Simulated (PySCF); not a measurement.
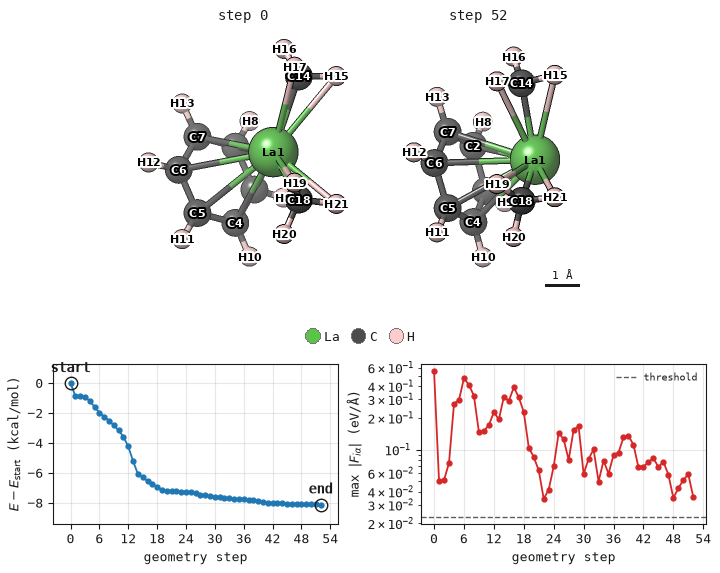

First and last geometry of a relaxation of C₈H₁₂La (charge +1), with the history of the run. A ball-and-stick model, seen from a free direction.

The start is a saddle point found before, displaced along its imaginary mode.

Method: RKS BP86, La lcecp-1-SVP with ECP46, C def2-SVP, H def2-SVP; non-relativistic Hamiltonian with scalar-relativistic core potentials; density fitting in PySCF. Set-up: symmetry kept (Cs).

Question: Did the run converge, and what did it change?

Answer: The run was cut off at its time limit before the relaxation converged, so the last structure is only a point on the way. After 52 geometry steps the energy has fallen by 8.11 kcal/mol. Largest force component: 0.56 eV/Å at the start, 0.036 eV/Å at the end. The largest move after the best rigid fit is that of an H atom, 1.25 Å. Largest moves by element: H 1.25 Å, La 1.03 Å, C 0.85 Å. Near-neighbour distances that change, for instance: C–La 3.239 → 3.027 Å, C–La 3.220 → 3.036 Å, H–La 2.978 → 2.869 Å, C–H 1.140 → 1.115 Å. Among the angles between lasting bonds that change: La–C–H 107.0° → 100.8°, La–C–H 117.6° → 121.4°, La–C–H 117.7° → 119.8°. The run took 10 min on 4 threads of Arm Neoverse V2, on a shared host, peak memory 4.7 GiB.

| step | E − E(0), kcal/mol | largest force component, eV/Å |
| --- | --- | --- |
| 0 | 0.00 | 0.5577 |
| 1 | -0.85 | 0.0506 |
| 2 | -0.87 | 0.0515 |
| 3 | -0.91 | 0.0748 |
| 4 | -1.19 | 0.2733 |
| 5 | -1.58 | 0.2960 |
| 6 | -1.96 | 0.4766 |
| 7 | -2.24 | 0.4118 |
| 8 | -2.50 | 0.3244 |
| 9 | -2.82 | 0.1466 |
| 10 | -3.15 | 0.1504 |
| 12 | -4.23 | 0.2266 |
| 14 | -6.06 | 0.3171 |
| 17 | -6.73 | 0.3147 |
| 19 | -7.12 | 0.1048 |
| 21 | -7.22 | 0.0636 |
| 23 | -7.24 | 0.0419 |
| 25 | -7.30 | 0.1450 |
| 28 | -7.49 | 0.1543 |
| 30 | -7.59 | 0.0589 |
| 32 | -7.66 | 0.1006 |
| 34 | -7.71 | 0.0786 |
| 37 | -7.80 | 0.0940 |
| 39 | -7.85 | 0.1354 |
| 41 | -7.99 | 0.0682 |
| 43 | -8.01 | 0.0760 |
| 45 | -8.04 | 0.0684 |
| 48 | -8.07 | 0.0349 |
| 50 | -8.09 | 0.0516 |
| 52 | -8.11 | 0.0356 |
